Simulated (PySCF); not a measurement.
## Electronic structure of C₅H₁₂OSi₃ (SMILES CC(=O)C1=C[SiH2]C1([SiH3])[SiH3]) in real space

```xyz
21

C     2.8938    0.7194    0.2442
C     1.4193    0.7285    0.5677
O     0.9546    1.3988    1.4679
C     0.5604   -0.1189   -0.2629
C     0.8593   -0.9316   -1.2978
Si   -0.9331   -1.4617   -1.5517
C    -0.9262   -0.2139   -0.0599
Si   -1.3575   -0.9246    1.6519
Si   -1.7818    1.4623   -0.3425
H     3.0449    1.0478   -0.7821
H     3.4269    1.3808    0.9221
H     3.2830   -0.2921    0.3395
H     1.8304   -1.1180   -1.7273
H    -1.2341   -2.8598   -1.2535
H    -1.5621   -1.0164   -2.7929
H    -1.1975    0.0370    2.7352
H    -2.7501   -1.3833    1.6000
H    -0.4886   -2.0853    1.8962
H    -1.2243    2.0592   -1.5653
H    -3.2088    1.1975   -0.5579
H    -1.6173    2.3913    0.7685
```

Geometry: GFN2-xTB.

Method: PySCF, PBE0/pcSseg-1, SCF density, gas phase, non-relativistic.

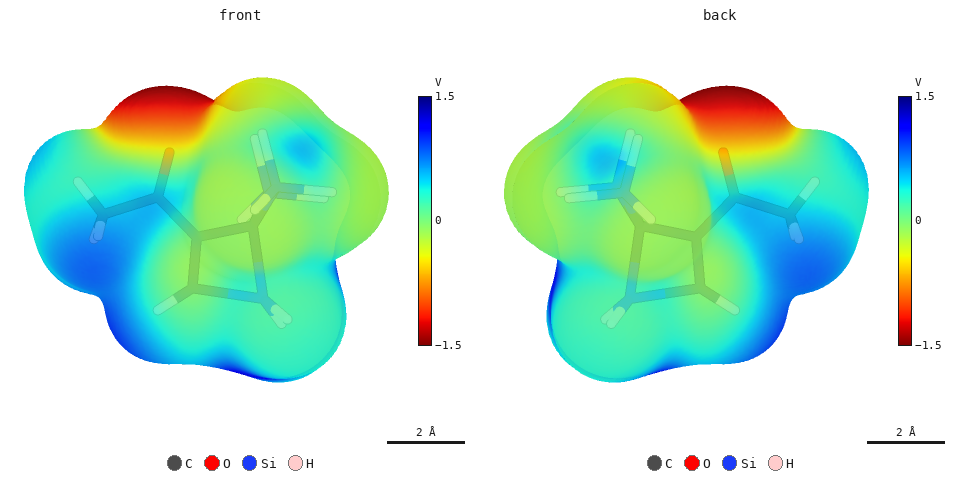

Figure 1. The molecular electrostatic potential painted on the density surface at 0.001 e/bohr³, seen from the front and from behind; the colour scale runs from red (negative) to blue (positive).

Q: Where is the surface potential most negative and most positive?

A: The most negative region (about −1.5 V, or −35 kcal/mol for a unit charge) lies over O3, the most positive (about +1.2 V, or +28 kcal/mol for a unit charge) over Si6. O3 is a likely acceptor of a hydrogen bond.

Q: How polar is the molecule by this calculation?

A: Its dipole moment is 3.18 D.

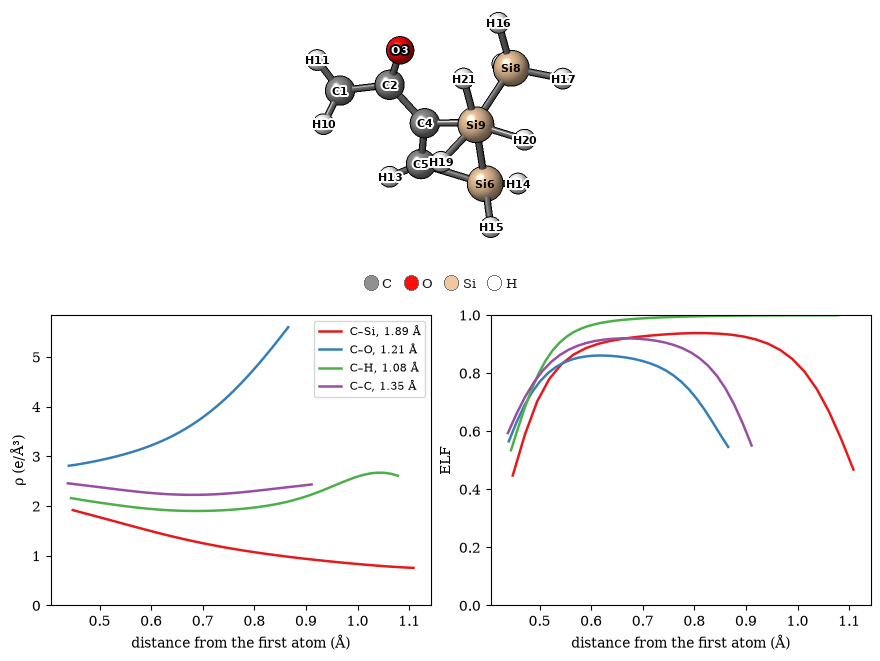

Figure 2. Electron density and electron localisation function along straight lines between neighbouring atoms. The curves leave out the atomic cores. The structure is drawn too.

Q: What can be read from the curves?

A: C–Si (1.89 Å): the density is about 0.89 e/Å³ at the midpoint; the ELF peaks at about 0.95 between the atoms; a shared electron pair.
C–O (1.21 Å): ρ at the midpoint is about 3.3 e/Å³; the ELF peaks at about 0.85 between the atoms; a multiple bond.
C–H (1.08 Å): the density is about 2 e/Å³ at the midpoint; the ELF climbs to about 1 towards the hydrogen, as it does in any bond to H: an ordinary covalent bond to hydrogen.
C–C (1.35 Å): ρ is about 2.2 e/Å³ halfway; the ELF peaks at about 0.90 between the atoms (a covalent bond).

The PBE0/pcSseg-1 NMR shielding run behind this (21 atoms in its input) needed 1.9 min of wall time on one thread of Arm Neoverse N1, with a peak memory of 1.1 GiB. The host was shared with other jobs, which can slow a run.
